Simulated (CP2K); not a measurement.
# The C K edge of 1,3,4-oxadiazole in the gas phase

1,3,4-oxadiazole (C₂H₂N₂O) as a free molecule: its C 1s excitations, computed by linear-response time-dependent DFT in CP2K (PBE with 45 % exact exchange, aug-cc-pVDZ basis) at a relaxed geometry; the core level is corrected by the GW2X method. Each line is drawn as a Gaussian of 0.6 eV full width. The dashed line marks the ionisation threshold.

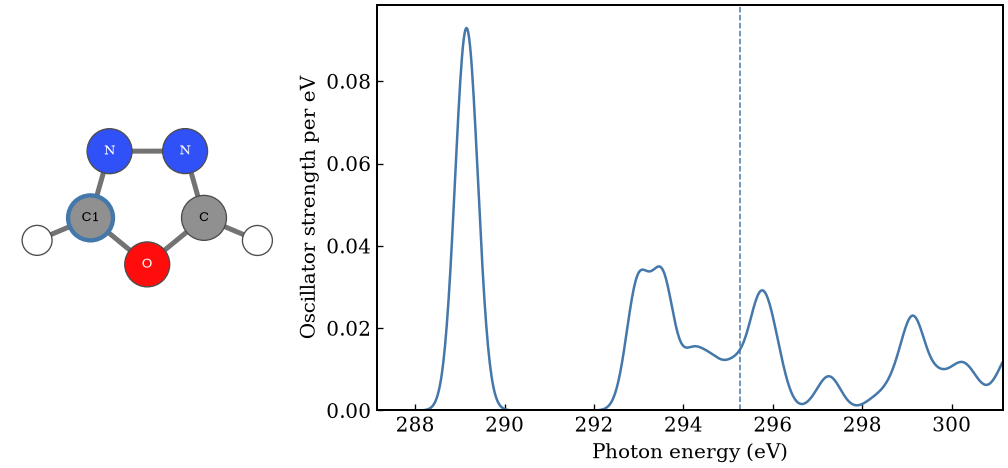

The first maximum lies at 289.1 eV, 6.1 eV below the threshold at 295.3 eV. C1 stands for two atoms with the same bonds; the curves are for one atom. Against measured spectra such C 1s lines come out up to 2.5 eV too high, by how much varies from molecule to molecule. Vibrations aren't included. Lines above the threshold stand for a continuum and depend on the basis set.

Measured cost: 13 s on 2 threads of Arm Neoverse V2, shared host (CP2K, core-level spectrum, PBEh(45%), all-electron, C2H2N2O, 7 atoms, basis aug-cc-pVDZ).
